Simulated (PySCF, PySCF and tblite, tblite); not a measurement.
# C6H6O3: conformers and averaged spectra, part 2 of 3

PySCF and tblite. Atoms count from 0.

## (8) Single-point energy, conformer 2: PBE0/def2-SVPD in chloroform

The job: settings as JSON, then the geometry in Å.

```
{"job": {"xc": "PBE0", "basis": "def2-SVPD", "solvent": "chloroform", "kind": "sp"}, "charge": 0, "multiplicity": 1}
C      3.031225    -0.020111     0.133574
O      1.730689    -0.544543     0.325190
C      0.824630     0.322367     0.799182
O      1.062309     1.472128     1.062158
C     -0.479338    -0.331210     0.946432
C     -0.913685    -1.608023     0.699061
C     -2.293052    -1.625230     1.045616
C     -2.581568    -0.357917     1.473600
O     -1.496123     0.423115     1.415852
H      3.015804     0.817301    -0.580119
H      3.452225     0.346015     1.081877
H      3.640486    -0.842523    -0.259192
H     -0.303528    -2.421802     0.315853
H     -2.983616    -2.463362     0.986798
H     -3.492182     0.112035     1.837093
```

What it wrote:

```text
coarse grid: 13496 points
cycle   1  E = -456.8627636962  dE =  1.770e+00  |g| = 8.791e-01  |ddm| = 7.871e+00
cycle   2  E = -456.5621393995  dE =  3.006e-01  |g| = 1.541e+00  |ddm| = 3.702e+00
cycle   3  E = -457.0035175165  dE = -4.414e-01  |g| = 2.123e-01  |ddm| = 2.786e+00
cycle   4  E = -457.0111688152  dE = -7.651e-03  |g| = 8.782e-02  |ddm| = 3.865e-01
cycle   5  E = -457.0125615034  dE = -1.393e-03  |g| = 1.439e-02  |ddm| = 1.110e-01
cycle   6  E = -457.0126043192  dE = -4.282e-05  |g| = 5.324e-03  |ddm| = 4.151e-02
cycle   7  E = -457.0126102412  dE = -5.922e-06  |g| = 1.429e-03  |ddm| = 1.103e-02
final grid: 133104 points
cycle   8  E = -457.0946720681  dE = -1.954e-05  |g| = 1.367e-02  |ddm| = 1.596e-01
cycle   9  E = -457.0946161870  dE =  5.588e-05  |g| = 2.198e-02  |ddm| = 5.265e-02
cycle  10  E = -457.0947075325  dE = -9.135e-05  |g| = 1.934e-03  |ddm| = 3.223e-02
cycle  11  E = -457.0947082843  dE = -7.518e-07  |g| = 3.680e-04  |ddm| = 3.116e-03
cycle  12  E = -457.0947083078  dE = -2.351e-08  |g| = 1.361e-04  |ddm| = 6.101e-04
cycle  13  E = -457.0947083114  dE = -3.522e-09  |g| = 4.716e-05  |ddm| = 2.771e-04
cycle  14  E = -457.0947083118  dE = -4.135e-10  |g| = 1.485e-05  |ddm| = 9.355e-05
converged SCF energy = -457.0947083118
```

Run time: 16 s. Hardware: 1 thread of Arm Neoverse V2, shared host; peak memory 0.95 GiB.

Key values: HOMO -7.16 eV, LUMO -1.37 eV; dipole 3.57 D.

## (9) Couplings, conformer 1: B3LYP/pcSseg-1+pcJ-1

The job: settings as JSON, then the geometry in Å.

```
{"job": {"xc": "B3LYP", "basis": {"default": "pcSseg-1", "H": "pcJ-1"}, "nuclei": ["H", "F", "P", "Si", "B"], "kind": "j"}, "charge": 0, "multiplicity": 1}
C     -3.061121     0.151000     0.234686
O     -1.747134     0.574242     0.548025
C     -0.828405    -0.392664     0.597018
O     -1.060546    -1.560819     0.405950
C      0.509341     0.119229     0.908301
C      1.690817    -0.561092     1.045019
C      2.675515     0.421096     1.342032
C      2.010846     1.616910     1.361047
O      0.708087     1.442638     1.101509
H     -3.675659     1.057872     0.200279
H     -3.086095    -0.363416    -0.737895
H     -3.444155    -0.540915     1.000160
H      1.812927    -1.636411     0.939941
H      3.737524     0.266802     1.518568
H      2.331697     2.640210     1.539996
```

What it wrote:

```text
coarse grid: 13496 points
cycle   1  E = -457.5809481060  dE =  1.794e+00  |g| = 1.029e+00  |ddm| = 3.598e+00
cycle   2  E = -457.0769345414  dE =  5.040e-01  |g| = 1.926e+00  |ddm| = 2.477e+00
cycle   3  E = -457.7493539351  dE = -6.724e-01  |g| = 3.551e-01  |ddm| = 1.906e+00
cycle   4  E = -457.7710559361  dE = -2.170e-02  |g| = 1.281e-01  |ddm| = 3.219e-01
cycle   5  E = -457.7736167303  dE = -2.561e-03  |g| = 3.177e-02  |ddm| = 8.151e-02
cycle   6  E = -457.7738070002  dE = -1.903e-04  |g| = 1.395e-02  |ddm| = 3.147e-02
cycle   7  E = -457.7738470271  dE = -4.003e-05  |g| = 4.587e-03  |ddm| = 1.374e-02
cycle   8  E = -457.7738514956  dE = -4.468e-06  |g| = 8.165e-04  |ddm| = 3.695e-03
final grid: 133104 points
cycle   9  E = -457.8745128256  dE = -4.208e-05  |g| = 6.896e-03  |ddm| = 2.634e-02
cycle  10  E = -457.8745007118  dE =  1.211e-05  |g| = 1.050e-02  |ddm| = 1.197e-02
cycle  11  E = -457.8745221048  dE = -2.139e-05  |g| = 1.826e-03  |ddm| = 8.256e-03
cycle  12  E = -457.8745227235  dE = -6.187e-07  |g| = 3.341e-04  |ddm| = 1.387e-03
cycle  13  E = -457.8745227355  dE = -1.202e-08  |g| = 2.043e-04  |ddm| = 3.400e-04
cycle  14  E = -457.8745227429  dE = -7.400e-09  |g| = 5.456e-05  |ddm| = 1.581e-04
cycle  15  E = -457.8745227434  dE = -5.203e-10  |g| = 1.849e-05  |ddm| = 5.017e-05
converged SCF energy = -457.8745227434

Indirect spin-spin couplings (Hz)
  i      j    bonds     total        FC       PSO       DSO        SD
  9 H   10 H    2    -11.164   -10.914     2.308    -2.557         -
  9 H   11 H    2    -11.058   -10.809     2.321    -2.570         -
  9 H   12 H    6     -0.174     0.004     0.850    -1.028         -
  9 H   13 H    7     -0.150     0.001     0.679    -0.829         -
 10 H   11 H    2    -13.367   -13.235     2.059    -2.191         -
 10 H   12 H    6     -0.234    -0.112     0.492    -0.613         -
 10 H   14 H    7     -0.238    -0.091     0.683    -0.830         -
 11 H   12 H    6     -0.243    -0.119     0.502    -0.626         -
 11 H   14 H    7     -0.243    -0.096     0.681    -0.828         -
 12 H   13 H    3      3.882     4.112     0.764    -0.994         -
 12 H   14 H    4      0.507     0.923     1.789    -2.206         -
 13 H   14 H    3      1.983     2.304     0.872    -1.194         -
```

Wall time 25 s (1 thread of Arm Neoverse V2, shared host); peak memory 0.99 GiB.

Key values: HOMO -6.88 eV, LUMO -1.37 eV; dipole 1.82 D.

## (10) Couplings, conformer 2: B3LYP/pcSseg-1+pcJ-1

The job: settings as JSON, then the geometry in Å.

```
{"job": {"xc": "B3LYP", "basis": {"default": "pcSseg-1", "H": "pcJ-1"}, "nuclei": ["H", "F", "P", "Si", "B"], "kind": "j"}, "charge": 0, "multiplicity": 1}
C      3.031225    -0.020111     0.133574
O      1.730689    -0.544543     0.325190
C      0.824630     0.322367     0.799182
O      1.062309     1.472128     1.062158
C     -0.479338    -0.331210     0.946432
C     -0.913685    -1.608023     0.699061
C     -2.293052    -1.625230     1.045616
C     -2.581568    -0.357917     1.473600
O     -1.496123     0.423115     1.415852
H      3.015804     0.817301    -0.580119
H      3.452225     0.346015     1.081877
H      3.640486    -0.842523    -0.259192
H     -0.303528    -2.421802     0.315853
H     -2.983616    -2.463362     0.986798
H     -3.492182     0.112035     1.837093
```

What it wrote:

```text
coarse grid: 13496 points
cycle   1  E = -457.5797339551  dE =  1.796e+00  |g| = 1.029e+00  |ddm| = 3.609e+00
cycle   2  E = -457.0614775143  dE =  5.183e-01  |g| = 1.950e+00  |ddm| = 2.224e+00
cycle   3  E = -457.7476359522  dE = -6.862e-01  |g| = 3.590e-01  |ddm| = 1.688e+00
cycle   4  E = -457.7702806735  dE = -2.264e-02  |g| = 1.266e-01  |ddm| = 3.287e-01
cycle   5  E = -457.7729374069  dE = -2.657e-03  |g| = 2.738e-02  |ddm| = 8.451e-02
cycle   6  E = -457.7730933376  dE = -1.559e-04  |g| = 9.882e-03  |ddm| = 2.923e-02
cycle   7  E = -457.7731096650  dE = -1.633e-05  |g| = 4.379e-03  |ddm| = 9.456e-03
cycle   8  E = -457.7731134536  dE = -3.789e-06  |g| = 7.677e-04  |ddm| = 3.248e-03
final grid: 133104 points
cycle   9  E = -457.8741992284  dE = -4.013e-05  |g| = 7.611e-03  |ddm| = 2.207e-02
cycle  10  E = -457.8741808480  dE =  1.838e-05  |g| = 1.230e-02  |ddm| = 1.276e-02
cycle  11  E = -457.8742101066  dE = -2.926e-05  |g| = 2.075e-03  |ddm| = 9.129e-03
cycle  12  E = -457.8742109929  dE = -8.862e-07  |g| = 3.995e-04  |ddm| = 1.681e-03
cycle  13  E = -457.8742110134  dE = -2.053e-08  |g| = 1.997e-04  |ddm| = 3.786e-04
cycle  14  E = -457.8742110205  dE = -7.042e-09  |g| = 6.532e-05  |ddm| = 1.681e-04
cycle  15  E = -457.8742110212  dE = -7.487e-10  |g| = 1.810e-05  |ddm| = 5.424e-05
converged SCF energy = -457.8742110212

Indirect spin-spin couplings (Hz)
  i      j    bonds     total        FC       PSO       DSO        SD
  9 H   10 H    2    -13.318   -13.189     2.059    -2.187         -
  9 H   11 H    2    -11.163   -10.912     2.315    -2.566         -
  9 H   12 H    6     -0.252    -0.123     0.584    -0.712         -
  9 H   14 H    7     -0.283    -0.137     0.651    -0.797         -
 10 H   11 H    2    -11.168   -10.918     2.317    -2.567         -
 10 H   12 H    6     -0.252    -0.123     0.585    -0.714         -
 10 H   14 H    7     -0.283    -0.137     0.653    -0.799         -
 11 H   14 H    7     -0.157    -0.001     0.726    -0.882         -
 12 H   13 H    3      3.840     4.064     0.737    -0.961         -
 12 H   14 H    4      0.466     0.879     1.783    -2.196         -
 13 H   14 H    3      1.976     2.298     0.874    -1.197         -
```

Run time: 25 s. Hardware: 1 thread of Arm Neoverse V2, shared host; peak memory 0.99 GiB.

Key values: HOMO -6.90 eV, LUMO -1.37 eV; dipole 2.72 D.

## (11) Averages: properties at PBE0/pcSseg-1 in chloroform

The job: settings as JSON, then the geometry in Å.

```
{"job": {"study": "conf", "smiles": "COC(=O)c1ccco1", "search": {"seed": 7374, "n_embed": 90, "ff_keep": 18, "window": 3.0, "nmax": 8, "temps": [150, 200, 250, 298.15, 400], "t_ref": 298.15, "order": 0.0005, "geom": true}, "level": {"nmr": {"xc": "PBE0", "basis": "pcSseg-1", "solvent": "chloroform"}, "sp": {"xc": "PBE0", "basis": "def2-SVPD", "solvent": "chloroform"}, "j": {"xc": "B3LYP", "basis": {"default": "pcSseg-1", "H": "pcJ-1"}, "nuclei": ["H", "F", "P", "Si", "B"], "top": 4}}, "kind": "conf"}, "charge": 0, "multiplicity": 1}
C      3.031225    -0.020111     0.133574
O      1.730689    -0.544543     0.325190
C      0.824630     0.322367     0.799182
O      1.062309     1.472128     1.062158
C     -0.479338    -0.331210     0.946432
C     -0.913685    -1.608023     0.699061
C     -2.293052    -1.625230     1.045616
C     -2.581568    -0.357917     1.473600
O     -1.496123     0.423115     1.415852
H      3.015804     0.817301    -0.580119
H      3.452225     0.346015     1.081877
H      3.640486    -0.842523    -0.259192
H     -0.303528    -2.421802     0.315853
H     -2.983616    -2.463362     0.986798
H     -3.492182     0.112035     1.837093
```

What it wrote:

```text
conformer  sym    E(xTB)   E(DFT)   G(298.15 K)  weight  dipole/D
    1     Cs      0.000    0.124    0.111   0.4535    2.434
    2     Cs      0.855    0.000    0.000   0.5465    3.571

mean shielding (ppm) by class
class atoms           150 K      200 K      250 K   298.15 K      400 K
  0 C  0            132.493    132.492    132.491    132.491     132.49
  1 O  1            157.654    157.546    157.481     157.44    157.387
  2 C  2             21.057     21.046     21.039     21.034     21.029
  3 O  3            -49.094    -48.985     -48.92    -48.879    -48.826
  4 C  4             36.548     36.526     36.513     36.504     36.493
  5 C  5             58.377     58.342     58.321     58.308     58.292
  6 C  6             66.585     66.576     66.571     66.567     66.563
  7 C  7             32.137     32.158     32.171     32.179     32.189
  8 O  8              29.36     29.444     29.494     29.525     29.566
  9 H  9,10,11       27.355     27.355     27.354     27.354     27.354
 10 H  12            23.697     23.691     23.688     23.686     23.683
 11 H  13            24.383     24.382     24.382     24.381     24.381
 12 H  14            23.531     23.534     23.536     23.537     23.538
```

Hardware: 1 thread of Arm Neoverse V2, shared host.

The search (ETKDG and KDG, MMFF94s, GFN2-xTB) embedded 90 structures, kept 2 distinct ones after the force field and 2 after xTB; 2 were carried on (window 3.0 kcal/mol at the search's own energies). Energies: PBE0/def2-SVPD in chloroform with D3(BJ).

Conformer by conformer (298 K):

| no. | group | mirror pair | ΔE xTB | ΔE DFT | ΔG | weight (%) | μ (D) | C0–O1–C2–O3 (°) | O1–C2–C4–O8 (°) | A, B, C (GHz) |
| --- | --- | --- | --- | --- | --- | --- | --- | --- | --- | --- |
| 1 | Cs | no | 0.00 | 0.12 | 0.11 | 45.3 | 2.43 | -1 | 0 | 4.59, 1.09, 0.89 |
| 2 | Cs | no | 0.85 | 0.00 | 0.00 | 54.7 | 3.57 | 0 | -180 | 4.70, 1.08, 0.88 |

Energies in kcal/mol. ΔG holds xTB vibrations and rotation, symmetry numbers and mirror pairs.

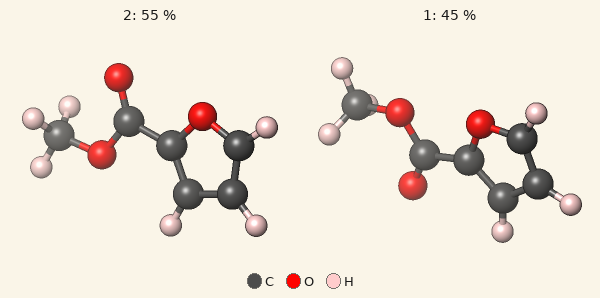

The conformers with their weights.

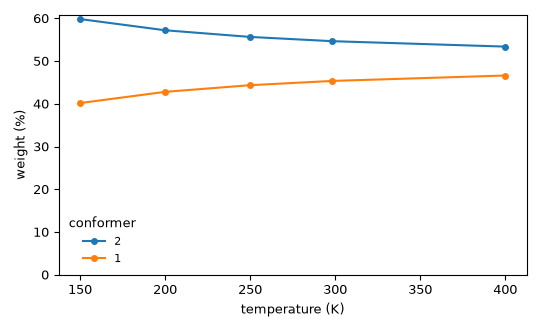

Weights against temperature.

How the weights hang on the way they are made:

| scheme | 2 | 1 | mean μ (D) |
| --- | --- | --- | --- |
| DFT free energy | 55 | 45 | 3.06 |
| DFT energy, symmetry counted | 55 | 45 | 3.06 |
| DFT energy alone | 55 | 45 | 3.06 |
| xTB energy, symmetry counted | 19 | 81 | 2.65 |
| xTB free energy | 19 | 81 | 2.65 |
| lowest conformer only | 100 | 0 | 3.57 |
| equal weights | 50 | 50 | 3.00 |
| conformers found from three starts alone | 0 | 100 | 2.43 |

Shifts against references run at the same level (¹⁷O H2O 341.0, ¹³C TMS 185.2, ¹H TMS 31.25 ppm of shielding), by class of atoms, at 298 K:

| atoms | environment | no. 2 | no. 1 | average |
| --- | --- | --- | --- | --- |
| C2 | ester carbonyl carbon | 163.9 | 164.4 | 164.1 |
| C7 | aromatic CH next to the ring oxygen | 153.4 | 152.5 | 153.0 |
| C4 | substituted aromatic carbon next to the ring oxygen | 148.3 | 149.1 | 148.7 |
| C5 | aromatic CH | 126.3 | 127.6 | 126.9 |
| C6 | aromatic CH | 118.4 | 118.8 | 118.6 |
| C0 | methyl carbon bonded to O | 52.7 | 52.7 | 52.7 |
| H14 | hydrogen on an aromatic CH next to the ring oxygen | 7.76 | 7.65 | 7.71 |
| H12 | hydrogen on an aromatic CH | 7.46 | 7.68 | 7.56 |
| H13 | hydrogen on an aromatic CH | 6.85 | 6.89 | 6.87 |
| H9, H10, H11 | hydrogen on a methyl carbon bonded to O | 3.88 | 3.90 | 3.89 |
| O3 | ester carbonyl oxygen | 391.7 | 387.6 | 389.9 |
| O8 | aromatic ring oxygen | 312.9 | 309.7 | 311.4 |
| O1 | ester alkoxy oxygen | 181.7 | 185.8 | 183.5 |

Couplings (Hz, B3LYP/pcSseg-1+pcJ-1; one pair named for each class, the eight largest averages at most for each number of bonds), from conformers that hold 100 % of the weight:

| pair | bonds | no. 2 | no. 1 | average |
| --- | --- | --- | --- | --- |
| H9–H10 | 2 | -11.9 | -11.9 | -11.9 |
| H12–H13 | 3 | 3.8 | 3.9 | 3.9 |
| H13–H14 | 3 | 2.0 | 2.0 | 2.0 |

Effective distances for nuclear Overhauser effects, ⟨r⁻⁶⟩^(−1/6) as a mean over all pairs of two classes, so longer than the nearest pair where a class holds remote atoms (Å): H13···H14 2.76; H12···H13 2.77.

## (12) Shieldings, conformer 1: PBE0/pcSseg-1 in cyclohexane

The job: settings as JSON, then the geometry in Å.

```
{"job": {"xc": "PBE0", "basis": "pcSseg-1", "solvent": "cyclohexane", "scf": {"guess": "atom"}, "kind": "nmr", "pop": false}, "charge": 0, "multiplicity": 1}
C     -3.061121     0.151000     0.234686
O     -1.747134     0.574242     0.548025
C     -0.828405    -0.392664     0.597018
O     -1.060546    -1.560819     0.405950
C      0.509341     0.119229     0.908301
C      1.690817    -0.561092     1.045019
C      2.675515     0.421096     1.342032
C      2.010846     1.616910     1.361047
O      0.708087     1.442638     1.101509
H     -3.675659     1.057872     0.200279
H     -3.086095    -0.363416    -0.737895
H     -3.444155    -0.540915     1.000160
H      1.812927    -1.636411     0.939941
H      3.737524     0.266802     1.518568
H      2.331697     2.640210     1.539996
```

What it wrote:

```text
final grid: 133104 points
cycle   1  E = -457.0454570688  dE =  2.956e+00  |g| = 1.204e+00  |ddm| = 3.922e+00
cycle   2  E = -456.8932044049  dE =  1.523e-01  |g| = 1.508e+00  |ddm| = 2.181e+00
cycle   3  E = -457.3237408457  dE = -4.305e-01  |g| = 3.737e-01  |ddm| = 1.419e+00
cycle   4  E = -457.3507170967  dE = -2.698e-02  |g| = 9.006e-02  |ddm| = 3.392e-01
cycle   5  E = -457.3519467088  dE = -1.230e-03  |g| = 3.594e-02  |ddm| = 7.227e-02
cycle   6  E = -457.3521841741  dE = -2.375e-04  |g| = 6.971e-03  |ddm| = 2.626e-02
cycle   7  E = -457.3521921192  dE = -7.945e-06  |g| = 2.286e-03  |ddm| = 6.003e-03
cycle   8  E = -457.3521931838  dE = -1.065e-06  |g| = 5.490e-04  |ddm| = 1.869e-03
cycle   9  E = -457.3521932366  dE = -5.272e-08  |g| = 2.474e-04  |ddm| = 6.382e-04
cycle  10  E = -457.3521932514  dE = -1.486e-08  |g| = 3.364e-05  |ddm| = 2.280e-04
cycle  11  E = -457.3521932515  dE = -5.093e-11  |g| = 3.155e-05  |ddm| = 5.680e-05
converged SCF energy = -457.3521932515

GIAO shielding tensors (ppm)
atom      isotropic    diamagn.    paramagn.     s11        s22        s33       span
  0 C      132.569     241.586    -109.017    102.901    117.981    176.826     73.925
  1 O      155.806     401.279    -245.473    -21.212    240.351    248.279    269.490
  2 C       21.257     249.234    -227.977    -70.182     61.999     71.955    142.138
  3 O      -55.931     405.137    -461.068   -287.604   -196.511    316.321    603.925
  4 C       35.638     254.170    -218.532    -31.171     43.085     94.999    126.169
  5 C       58.141     251.810    -193.669    -29.849     40.500    163.771    193.620
  6 C       66.701     259.113    -192.412    -17.207     58.266    159.043    176.250
  7 C       33.766     249.716    -215.949    -47.427     42.342    106.383    153.811
  8 O       29.451     396.694    -367.242   -127.278    -40.102    255.734    383.012
  9 H       27.447      26.765       0.682     23.394     26.103     32.844      9.449
 10 H       27.348      28.335      -0.987     23.649     25.095     33.300      9.651
 11 H       27.401      26.512       0.889     23.674     25.060     33.469      9.795
 12 H       23.644      32.236      -8.592     20.969     23.843     26.120      5.151
 13 H       24.481      29.787      -5.305     22.298     25.170     25.976      3.679
 14 H       23.729      28.353      -4.624     20.414     25.011     25.761      5.348
```

Run time: 20 s. Hardware: 1 thread of Arm Neoverse V2, shared host; peak memory 1.1 GiB.

This run: HOMO -7.11 eV, LUMO -1.22 eV; dipole 2.05 D.

(Continued in part 3 of 3.)
